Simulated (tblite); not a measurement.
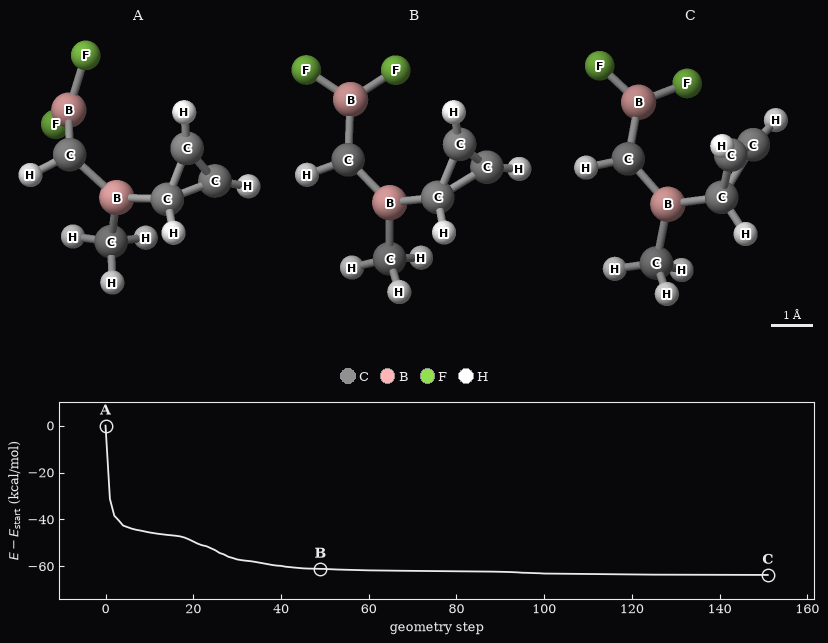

Frames of a relaxation of C5H7B2F2 (multiplicity 2), marked on the history of the run. Style: ball-and-stick. Shown at a tilt.

Computed with GFN2-xTB geometry optimisation, gas phase in tblite. 

> What happens along the run?

Over 151 geometry steps the energy falls by 63.7 kcal/mol. The atom that moves furthest after the best rigid fit is an F atom (1.83 Å). Largest moves by element: F 1.83 Å, H 1.76 Å, C 0.97 Å, B 0.49 Å. Near-neighbour distances that change, for instance: C–C 1.460 → 1.291 Å, C–C 1.407 → 1.524 Å, B–F 1.453 → 1.336 Å, B–C 1.598 → 1.509 Å. Bond angles that change, for instance: B–C–B 112.1° → 128.9°, C–C–C 62.5° → 50.2°, B–C–C 114.7° → 124.2°. Groups turn about B–C by about 70°. From step 0 to 49: an F atom moves most (2.00 Å), energy −61.1 kcal/mol. From step 49 to 151: an H atom moves most (1.36 Å), energy −2.61 kcal/mol.

Run time: the GFN2-xTB geometry optimisation behind this (16 atoms in its input) took 1.9 s on one thread of AMD EPYC, with a peak memory of 0.18 GiB. The host was shared with other jobs, which can slow a run.
